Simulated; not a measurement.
# Zn4SiN: a trial structure relaxed, part 2 of 2

Where does this trial cell of Zn4SiN go when cell and atoms are let free?

DFT PBE, scalar-relativistic, plane waves, PAW.

## (5) Spin check on a coarse mesh

The input, input.yaml:

```yaml
crystal:
  lattice:
    - [4.2061835918, 0.0, 0.0]
    - [-2.1030917959, 3.6426618435, 0.0]
    - [0.0, 0.0, 8.3508792189]
  atoms:
    - { symbol: Zn, position: [0.3333333333, 0.6666666667, 0.0] }
    - { symbol: Zn, position: [0.6666666667, 0.3333333333, 0.0] }
    - { symbol: Zn, position: [0.0, 0.0, 0.2319046331] }
    - { symbol: Zn, position: [0.0, 0.0, 0.7680953669] }
    - { symbol: Si, position: [0.0, 0.0, 0.5] }
    - { symbol: "N", position: [0.0, 0.0, 0.0], spin: 1.0 }
basis:
  ecutwfc: 420
kpoints:
  mp_grid: { grid: [6, 6, 2] }
hamiltonian:
  xc: pbe
scf:
  occupations: { method: gaussian, width: 0.1 }
  lower_state_search: "off"
output:
  forces: true
  stress: true
  eigenvalues: true
  populations: true
magnetization:
  spin_polarized: true
```

Launch:

```
dft run input.yaml --threads 1 --pin off --max-ram 2560MiB --backend cpu --events-out ev --progress --plain --runs-dir out
```

Output, cut to the lines that bear on the results:

```text
[...]
SCF converged after 20 iterations
Magnetization: 0.0001 μB (28.5000 up, 28.5000 down)
Absolute magnetization: 0.0001 μB (∫|ρ↑−ρ↓|, with the PAW one-centre terms)
Spin contamination: 0.0000 ħ² per cell (⟨S²⟩ above its minimum at these occupations)
[...]
        0.000000       0.000000      -0.430154
  P = ⅓ Tr σ = -0.1348 GPa (-1.348 kbar)
--- Band table (eV; the first three rows and the last of 28) ---
[...]
--- Löwdin populations: 6 sites ---
  site symbol       q [e]    m [muB]
     0     Zn     11.1756    -0.0000
     1     Zn     11.1756    -0.0000
     2     Zn     10.8408    -0.0000
     3     Zn     10.8408    -0.0000
     4     Si      4.9717     0.0001
     5      N      6.4680     0.0000
  spilling = 0.026798 (of n_electrons = 57.000000)
```

It took 8.7 s on 1 thread of Intel Xeon 6975P-C (Granite Rapids), shared host; peak memory 0.47 GiB.

Per atom:

| atom | Löwdin electrons |
| --- | --- |
| Zn1 | 11.18 |
| Zn2 | 11.18 |
| Zn3 | 10.84 |
| Zn4 | 10.84 |
| Si5 | 4.97 |
| N6 | 6.47 |

The Löwdin counts miss 1.53 of the 57 electrons, which the atomic orbitals do not span, so they are no charges.

The same cell is solved with trial moments on N. The largest site moment that stays is 0.00 μB and the cell's total 0.00 μB. The workflow keeps spin only above 0.25 μB on a site, so the next run goes without spin.

## (6) Relaxation on the finer mesh

The end of the coarse run is made exact in the group found at a tolerance of 0.06 Å and reduced to its primitive cell.

The input, input.yaml:

```yaml
crystal:
  lattice:
    - [4.2061835918, 0.0, 0.0]
    - [-2.1030917959, 3.6426618435, 0.0]
    - [0.0, 0.0, 8.3508792189]
  atoms:
    - { symbol: Zn, position: [0.3333333333, 0.6666666667, 0.0] }
    - { symbol: Zn, position: [0.6666666667, 0.3333333333, 0.0] }
    - { symbol: Zn, position: [0.0, 0.0, 0.2319046331] }
    - { symbol: Zn, position: [0.0, 0.0, 0.7680953669] }
    - { symbol: Si, position: [0.0, 0.0, 0.5] }
    - { symbol: "N", position: [0.0, 0.0, 0.0] }
basis:
  ecutwfc: 420
kpoints:
  mp_grid: { grid: [12, 12, 6] }
hamiltonian:
  xc: pbe
scf:
  occupations: { method: gaussian, width: 0.1 }
output:
  forces: true
  stress: true
  eigenvalues: true
  write_density: true
  write_potential: true
  elf: true
  volumetric_format: npy
relax:
  adjacent_minimum: "off"
  f_tol: 0.01
  max_steps: 80
  cell: { stress_tol: 0.05 }
```

Launch:

```
dft run input.yaml --threads 1 --pin off --max-ram 2560MiB --backend cpu --events-out ev --progress --plain --runs-dir out
```

Output:

```text
Warning: RAYON_NUM_THREADS=1 ignored (pool sized by the plan → 1); use --threads N
[... 10 set-up lines as earlier in the session ...]
Crystal: 6 atoms, lattice volume = 127.950 Å³
Basis set: ecut = 420 eV, 2469 PW (Γ), exchange–correlation on 60×60×120 points (8 copies of the dense FFT grid, shifted against one another)
Bands: 35, of which v1, the nominal top of the filled ones, is band 29 counted from 1 (28 counted from 0)
[... 1 set-up line as earlier in the session ...]
Space group: P6/mmm (ITA 191), of the structure as read, at distance tolerance 5.0e-5 Å
k-points: 76 of 864
[... 10 set-up lines as earlier in the session ...]
SCF iter   1: F=—  HF=-14290.598263 eV  |F-HF|=—  |Δ(HF+E_count)|=         —  Δρ=8.61e-3  dr2=2.71e-1  ethr=1.77e-3  ⟨swp⟩=6.3  Hψ=12047  notcnv=0
preconditioner: auto → LDOS  [metal: Δε(μ)=0.057 eV  Ē_g=9.292 eV  σ=0.100 eV  W_gap=0.30  n_scr=36 (ndim 8)  ℏωp=24.8 eV  f_vac=0.031  D(μ)=2.26/eV (n_scr^D=10)  β→1.0]
SCF iter   2: F=—  HF=-14290.575600 eV  |F-HF|=—  |Δ(HF+E_count)|=   2.27e-2  Δρ=6.00e-3  dr2=4.94e-2  ethr=4.76e-4  ⟨swp⟩=2.1  Hψ=5529  notcnv=0  defer=110
SCF iter   3: F=—  HF=-14290.568979 eV  |F-HF|=—  |Δ(HF+E_count)|=   6.62e-3  Δρ=3.69e-3  dr2=1.13e-2  ethr=8.66e-5  ⟨swp⟩=2.0  Hψ=5014  notcnv=0  defer=110
SCF iter   4: F=—  HF=-14290.563738 eV  |F-HF|=—  |Δ(HF+E_count)|=   5.24e-3  Δρ=5.77e-4  dr2=6.15e-4  ethr=1.99e-5  ⟨swp⟩=2.0  Hψ=5052  notcnv=0  defer=101
SCF iter   5: F=—  HF=-14290.563819 eV  |F-HF|=—  |Δ(HF+E_count)|=   8.08e-5  Δρ=2.48e-4  dr2=7.16e-5  ethr=1.08e-6  ⟨swp⟩=2.0  Hψ=4625  notcnv=0  defer=101
SCF iter   6: F=—  HF=-14290.563815 eV  |F-HF|=—  |Δ(HF+E_count)|=   4.24e-6  Δρ=1.33e-4  dr2=1.67e-5  ethr=1.26e-7  ⟨swp⟩=2.0  Hψ=4631  notcnv=0  defer=101
SCF iter   7: F=—  HF=-14290.563811 eV  |F-HF|=—  |Δ(HF+E_count)|=   3.86e-6  Δρ=2.50e-5  dr2=5.47e-7  ethr=2.93e-8  ⟨swp⟩=2.0  Hψ=4399  notcnv=0  defer=101
SCF iter   8: F=-14290.563811 eV  HF=-14290.563811 eV  |F-HF|=9.17e-9  |Δ(HF+E_count)|=   5.94e-7  Δρ=2.61e-6  dr2=6.02e-9  ethr=1.75e-10  ⟨swp⟩=13.7  Hψ=20908  notcnv=0
SCF 1 converged in 8 iterations: F = -14290.563811 eV  dr2 = 6.02e-9
relax step   1: F+E_penalty+E_count = -14290.56381126 eV  Δ(F+E_penalty+E_count) = +0.000e0 eV  max|allowed force component| = 1.170e-3 eV/Å  Δτ_max = 0.0000 Å  P = +0.135 GPa  Ω = 127.950 Å³  (8 SCF iters, dr2 threshold 1.00e-7 eV, accepted)
Crystal: 6 atoms, lattice volume = 128.067 Å³
Initial density: handed on by an earlier stage of this run
Initial wavefunctions: those handed on with the density
iter 1 solved again at ethr=1.21e-7 eV; its pass at ethr=3.10e-3 eV (dr2=6.88e-5 eV) is discarded
SCF iter   1: F=—  HF=-14290.563906 eV  |F-HF|=—  |Δ(HF+E_count)|=         —  Δρ=1.43e-4  dr2=7.81e-5  ethr=1.21e-7  ⟨swp⟩=2.3  Hψ=12211  notcnv=0
preconditioner: auto → LDOS  [metal: Δε(μ)=0.020 eV  Ē_g=9.318 eV  σ=0.100 eV  W_gap=0.11  n_scr=36 (ndim 8)  ℏωp=24.8 eV  f_vac=0.015  D(μ)=2.69/eV (n_scr^D=22)  β→1.0]
SCF iter   2: F=—  HF=-14290.563908 eV  |F-HF|=—  |Δ(HF+E_count)|=   1.59e-6  Δρ=1.22e-4  dr2=1.43e-5  ethr=1.21e-7  ⟨swp⟩=2.0  Hψ=4721  notcnv=0
SCF iter   3: F=—  HF=-14290.563904 eV  |F-HF|=—  |Δ(HF+E_count)|=   3.33e-6  Δρ=7.91e-5  dr2=4.67e-6  ethr=2.50e-8  ⟨swp⟩=2.0  Hψ=4728  notcnv=0
SCF iter   4: F=-14290.563902 eV  HF=-14290.563902 eV  |F-HF|=4.47e-7  |Δ(HF+E_count)|=   2.12e-6  Δρ=1.72e-5  dr2=3.54e-7  ethr=6.46e-10  ⟨swp⟩=7.6  Hψ=20264  notcnv=0
SCF 2 converged in 4 iterations: F = -14290.563902 eV  dr2 = 3.54e-7
relax step   2: F+E_penalty+E_count = -14290.56390181 eV  Δ(F+E_penalty+E_count) = -9.055e-5 eV  max|allowed force component| = 6.328e-3 eV/Å  Δτ_max = 0.0003 Å  P = +0.061 GPa  Ω = 128.067 Å³  energy of the carried Pulay correction = -1.007e-4 eV  (4 SCF iters, dr2 threshold 3.68e-7 eV, accepted)
Crystal: 6 atoms, lattice volume = 128.140 Å³
iter 1 solved again at ethr=9.97e-8 eV; its pass at ethr=3.10e-3 eV (dr2=5.68e-5 eV) is discarded
SCF iter   1: F=—  HF=-14290.563946 eV  |F-HF|=—  |Δ(HF+E_count)|=         —  Δρ=1.86e-4  dr2=6.76e-5  ethr=9.97e-8  ⟨swp⟩=2.0  Hψ=12299  notcnv=0
preconditioner: auto → LDOS  [metal: Δε(μ)=0.020 eV  Ē_g=9.314 eV  σ=0.100 eV  W_gap=0.11  n_scr=36 (ndim 8)  ℏωp=24.8 eV  f_vac=0.015  D(μ)=2.69/eV (n_scr^D=22)  β→1.0]
SCF iter   2: F=—  HF=-14290.563946 eV  |F-HF|=—  |Δ(HF+E_count)|=   3.52e-7  Δρ=1.65e-4  dr2=2.26e-5  ethr=9.97e-8  ⟨swp⟩=2.0  Hψ=4823  notcnv=0
SCF iter   3: F=—  HF=-14290.563939 eV  |F-HF|=—  |Δ(HF+E_count)|=   7.53e-6  Δρ=8.60e-5  dr2=5.32e-6  ethr=3.97e-8  ⟨swp⟩=2.0  Hψ=4706  notcnv=0
SCF iter   4: F=—  HF=-14290.563936 eV  |F-HF|=—  |Δ(HF+E_count)|=   2.38e-6  Δρ=1.89e-5  dr2=3.98e-7  ethr=9.33e-9  ⟨swp⟩=2.0  Hψ=4377  notcnv=0
SCF iter   5: F=-14290.563936 eV  HF=-14290.563936 eV  |F-HF|=5.25e-9  |Δ(HF+E_count)|=   8.95e-8  Δρ=2.57e-6  dr2=1.33e-8  ethr=1.97e-10  ⟨swp⟩=8.8  Hψ=19243  notcnv=0
SCF 3 converged in 5 iterations: F = -14290.563936 eV  dr2 = 1.33e-8
relax step   3: F+E_penalty+E_count = -14290.56393609 eV  Δ(F+E_penalty+E_count) = -3.428e-5 eV  max|allowed force component| = 2.045e-3 eV/Å  Δτ_max = 0.0003 Å  P = -0.016 GPa  Ω = 128.140 Å³  energy of the carried Pulay correction = -1.693e-4 eV  (5 SCF iters, dr2 threshold 1.12e-7 eV, accepted)
Initial wavefunctions: pseudopotential atomic-orbital guess (no wavefunctions were taken with the density)
iter 1 solved again at ethr=7.76e-7 eV; its pass at ethr=3.10e-3 eV (dr2=4.42e-4 eV) is discarded
SCF iter   1: F=—  HF=-14290.563968 eV  |F-HF|=—  |Δ(HF+E_count)|=         —  Δρ=7.15e-5  dr2=1.57e-7  ethr=7.76e-7  ⟨swp⟩=3.0  Hψ=18482  notcnv=0
eigensolver tolerance schedule: the retry pair's looser diagonalisation over-reported the residual by 2815.34 of it (diagonalisation noise at 2.39 of the residual, at the tolerance the schedule requests for it); recorded, not acted on — ethr = c·dr2/N_el stays at c = 1.0e-1
preconditioner: auto → LDOS  [metal: Δε(μ)=0.019 eV  Ē_g=9.312 eV  σ=0.100 eV  W_gap=0.11  n_scr=36 (ndim 8)  ℏωp=24.8 eV  f_vac=0.015  D(μ)=2.69/eV (n_scr^D=22)  β→1.0]
SCF iter   2: F=—  HF=-14290.564104 eV  |F-HF|=—  |Δ(HF+E_count)|=   1.35e-4  Δρ=6.44e-6  dr2=2.57e-8  ethr=2.76e-10  ⟨swp⟩=2.9  Hψ=5533  notcnv=0
SCF iter   3: F=—  HF=-14290.564104 eV  |F-HF|=—  |Δ(HF+E_count)|=   9.45e-9  Δρ=6.51e-6  dr2=3.07e-8  ethr=4.51e-11  ⟨swp⟩=2.0  Hψ=4820  notcnv=0
SCF iter   4: F=—  HF=-14290.564104 eV  |F-HF|=—  |Δ(HF+E_count)|=   1.27e-8  Δρ=8.95e-7  dr2=1.53e-9  ethr=4.51e-11  ⟨swp⟩=2.0  Hψ=4579  notcnv=0
SCF iter   5: F=—  HF=-14290.564104 eV  |F-HF|=—  |Δ(HF+E_count)|=  2.06e-10  Δρ=3.01e-7  dr2=1.17e-10  ethr=2.68e-12  ⟨swp⟩=2.0  Hψ=4613  notcnv=0
SCF iter   6: F=—  HF=-14290.564104 eV  |F-HF|=—  |Δ(HF+E_count)|=  4.18e-11  Δρ=2.67e-7  dr2=6.20e-11  ethr=1.00e-12  ⟨swp⟩=6.3  Hψ=14004  notcnv=0
SCF iter   7: F=-14290.564104 eV  HF=-14290.564104 eV  |F-HF|=1.27e-11  |Δ(HF+E_count)|=  3.09e-11  Δρ=7.00e-8  dr2=6.61e-12  ethr=1.00e-12  ⟨swp⟩=6.0  Hψ=13333  notcnv=0
SCF 4 converged in 7 iterations: F = -14290.564104 eV  dr2 = 6.61e-12
relax step   4: F+E_penalty+E_count = -14290.56410376 eV  Δ(F+E_penalty+E_count) = -1.677e-4 eV  max|allowed force component| = 2.154e-3 eV/Å  Δτ_max = 0.0000 Å  P = -0.014 GPa  Ω = 128.140 Å³  stress off target by 2.53e-2 GPa  SCF on the basis re-selected at this cell (its energy is not comparable with the rows above)  (7 SCF iters)
basis re-selected at this cell: Δ(F+E_penalty+E_count) = -1.677e-4 eV, ΔP = +0.001 GPa vs the last step (what re-selecting the basis moved, of the pressure what is left beyond the Pulay correction that the steps carried, after the strain that the cell walked since its last selection, with what the two solves' SCF thresholds leave and, on support functions, any second-order correction that the steps lacked; it is no measure of the basis error at this ecutwfc). This SCF's stress stands 2.53e-2 GPa from its target on what of the cell is left free (relax.cell.stress_tol is 5.00e-2 GPa) and its largest allowed force component is 2.15e-3 eV/Å (relax.f_tol is 1.00e-2 eV/Å): within both
SCF converged after 7 iterations
Free energy (F): -14290.564104 eV
Harris-Foulkes:  -14290.564104 eV  (|F-HF|=1.27e-11)
Internal energy: -14290.550655 eV  (E = F + TS)
E sigma→0 (E₀):  -14290.557380 eV
Entropy (-TS):   -0.013448 eV (-2.241 meV/atom)
Fermi energy:    5.752500 eV
--- Per-component energies (eV) ---
  E_band       = -83.329342
  E_kinetic    = 682.858016
  E_local      = -10863.767836  (includes V_loc(G=0)·N_el)
  E_nonlocal   = 2520.018065
  E_hartree    = 4747.382822
  E_xc         = -659.302608
  E_vxc        = -324.237162  (∫ρ·V_xc dr)
  E_paw        = -7941.279673  (= ΣΔE_a)
  E_vpaw       = -1592.964804  (= ΣTr[D̂ρ^β])
  E_aug_tail   = -0.001261  (compensation charges beyond the density's cutoff)
  E_ewald      = -2776.458181
  E_smearing   = -0.013448  (= −TS)
  E_closure    = -0.000000  (closes the sum)
  Σ components = -14290.564104   (vs F -14290.564104, Δ=0.00e0)
--- Forces (eV/Å), atoms counted from 1 ---
  atom   1  Zn     0.00000000    -0.00000000    -0.00000000
  atom   2  Zn     0.00000000     0.00000000     0.00000000
  atom   3  Zn     0.00000000    -0.00000000     0.00215353
  atom   4  Zn    -0.00000000     0.00000000    -0.00215353
  atom   5  Si     0.00000000    -0.00000000     0.00000000
  atom   6  N     -0.00000000     0.00000000     0.00000000
  max |Σ_I F_I| component: 2.20e-16 eV/Å
--- Stress (GPa, compression-positive) ---
       -0.025317      -0.000000       0.000000
       -0.000000      -0.025317       0.000000
        0.000000       0.000000       0.007274
  P = ⅓ Tr σ = -0.0145 GPa (-0.145 kbar)
--- Band table (eV; the first three rows and the last of 76) ---
  k-point 0: bands = ["-10.3652", "-3.0430", "-3.0288", "-2.9149", "-2.9149", "-2.4734", "-2.4734", "-2.4558", "-2.4558", "-2.3610", "-2.1063", "-2.1063", "-1.9332", "-1.9332", "-1.8627", "-1.8616", "-1.8616", "-1.8557", "-1.8557", "-1.8463", "-1.7832", "-1.7832", "-0.7586", "1.0687", "2.3168", "2.5955", "2.5955", "6.2552", "7.1571", "7.1571", "7.3582", "7.8865", "7.8865", "10.0921", "10.3717"]
  k-point 1: bands = ["-10.3647", "-3.3528", "-2.9145", "-2.9145", "-2.6900", "-2.4735", "-2.4735", "-2.4558", "-2.4558", "-2.3386", "-2.1085", "-2.1085", "-1.9329", "-1.9329", "-1.8627", "-1.8584", "-1.8584", "-1.8559", "-1.8559", "-1.8273", "-1.7849", "-1.7849", "-0.7253", "0.8665", "2.3399", "2.5984", "2.5984", "6.2092", "7.1250", "7.1250", "7.7136", "7.8871", "7.8871", "10.0944", "10.5172"]
  k-point 2: bands = ["-10.3638", "-3.5625", "-2.9135", "-2.9135", "-2.4963", "-2.4735", "-2.4735", "-2.4558", "-2.4558", "-2.2351", "-2.1126", "-2.1126", "-1.9324", "-1.9324", "-1.8627", "-1.8564", "-1.8564", "-1.8518", "-1.8518", "-1.7889", "-1.7889", "-1.7619", "-0.6003", "0.4159", "2.3722", "2.6046", "2.6046", "6.1569", "7.0641", "7.0641", "7.8884", "7.8884", "8.5863", "10.0990", "10.5074"]
  k-point 75: bands = ["-10.0090", "-3.4968", "-2.8334", "-2.8334", "-2.7908", "-2.5793", "-2.3710", "-2.3710", "-2.3270", "-2.3270", "-2.0725", "-2.0725", "-1.9217", "-1.9217", "-1.9006", "-1.8983", "-1.8983", "-1.8136", "-1.8136", "-1.8129", "-1.5342", "-1.0219", "-0.4228", "-0.4228", "0.8091", "2.1585", "4.2541", "4.2541", "6.2503", "6.2503", "7.0453", "7.0453", "7.5251", "8.5389", "8.8304"]
--- Relaxed structure (3 steps of the walk, 3 accepted, 1 SCFs on fresh bases) ---
  F+E_penalty+E_count = -14290.56410376 eV   max|allowed force component| = 2.154e-3 eV/Å   (the final SCF, on the basis selected at the relaxed cell)
  cell:  # Å, volume = 128.1402 Å³
    - [4.20533754848788, -2.1434878156484173e-34, 9.913631147373929e-34]
    - [-2.10266877424394, 3.6419291484790772, -5.884973024213937e-34]
    - [1.968234018448778e-33, -1.595865420363874e-34, 8.366677407470752]
  atoms:
    - { symbol: Zn, position: [0.33333333333333337, 0.6666666666666669, -8.703028792012635e-35] }
    - { symbol: Zn, position: [0.6666666666666667, 0.33333333333333337, -5.820203681770943e-35] }
    - { symbol: Zn, position: [6.926910109867334e-35, 1.321787491631395e-34, 0.23191186770138172] }
    - { symbol: Zn, position: [1.713856201940454e-34, 6.168341627613175e-35, 0.7680881322986183] }
    - { symbol: Si, position: [3.92916323565635e-35, 2.6435749832627917e-35, 0.5] }
    - { symbol: N, position: [7.009095983180058e-35, -2.64357498326279e-35, -1.0245039931709628e-35] }
```

Wall time 49 s (1 thread of Intel Xeon 6975P-C (Granite Rapids), shared host); peak memory 0.61 GiB.

Step by step:

| step | energy from step 1 (eV/cell) | largest force component (eV/Å) | pressure (GPa) | volume (Å³) |
| --- | --- | --- | --- | --- |
| 1 | 0.0000 | 0.0012 | 0.14 | 127.95 |
| 2 | -0.0001 | 0.0063 | 0.06 | 128.07 |
| 3 | -0.0001 | 0.0020 | -0.02 | 128.14 |
| 4 | -0.0003 | 0.0022 | -0.01 | 128.14 |

Step 1 is the start. Step 4 repeats the geometry before it on a plane-wave basis chosen anew for that cell, so its energy need not be comparable with the rows above.

|  | before | after | change |
| --- | --- | --- | --- |
| a (Å) | 4.206 | 4.205 | 0.0 % |
| b (Å) | 4.206 | 4.205 | 0.0 % |
| c (Å) | 8.351 | 8.367 | +0.2 % |
| volume (Å³/atom) | 21.32 | 21.36 | +0.1 % |
| shortest distance (Å) | 1.937 | 1.940 | +0.2 % |
| space group (0.01 Å) | P6/mmm | P6/mmm | same |

Forces and stress were held to the start's 24 operations: a distortion of lower symmetry was not tested.

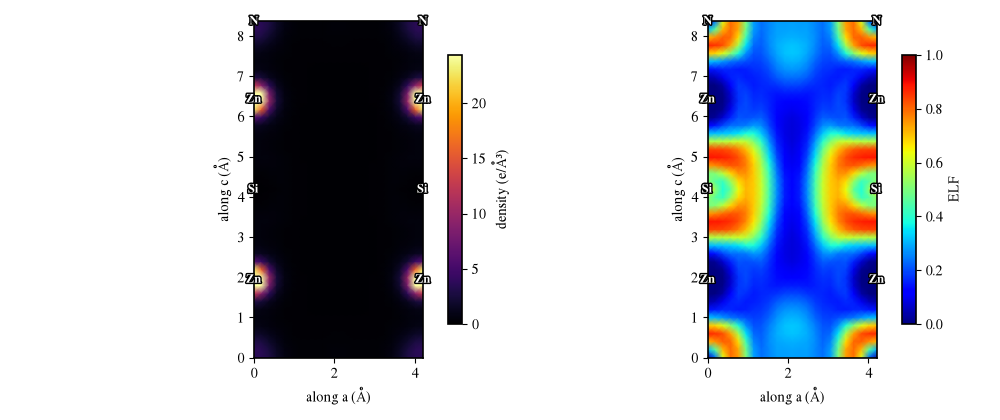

Density (left) and ELF (right) in a lattice plane of the grid's cell (edges 4.21 and 8.37 Å, at 0.000 of the third edge), which holds Zn and Si and N. Only atoms in the plane are labelled; the density scale stops at 24.36 e/Å³. Both are smooth fields of the valence electrons: close to the nuclei they are not physical.

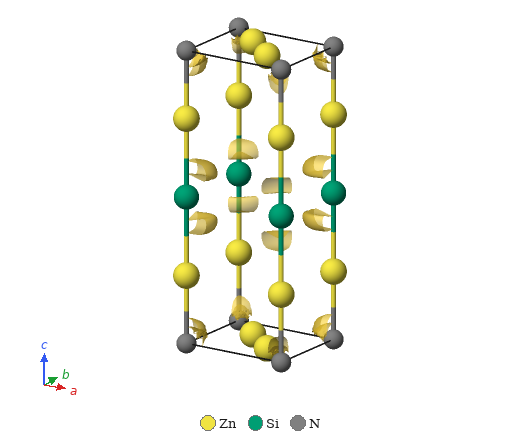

Surface of ELF = 0.80, drawn in one cell.

Outside the cores ELF peaks at 0.88 on the Si–Zn line, 0.8 Å from Si; 0.86 in the shell around N, 0.6 Å from N.

## (7) What came out

What follows sums up all 2 parts. Changes of volume or cell count from the first structure of part 1.

| quantity | value |
| --- | --- |
| symmetry at the end (tolerance 0.05 Å) | space group P6/mmm (No. 191) |
| conventional cell | a = 4.205 Å, b = 4.205 Å, c = 8.367 Å, α = 90.00°, β = 90.00°, γ = 120.00° |
| volume | 21.36 Å³/atom |
| energy over the elements (uncorrected; H, N, O, F and Cl as molecules) | +0.90 eV/atom |
| gap on the mesh | none (metal) |

**Reading.** The space group P6/mmm (No. 191) is kept, and the volume per atom grows by 55.8 % from the first guess. The formation energy is positive, so the separate elements lie lower. No finished test with a distortion of lower symmetry is shown, so the end may be a saddle point. Some metallic runs here have no spin polarisation while others do, so their energies compare only roughly. Where forces pass 15 eV/Å atoms stand far too close, the PAW spheres overlap strongly and those numbers are rough. Other magnetic orders were not searched.
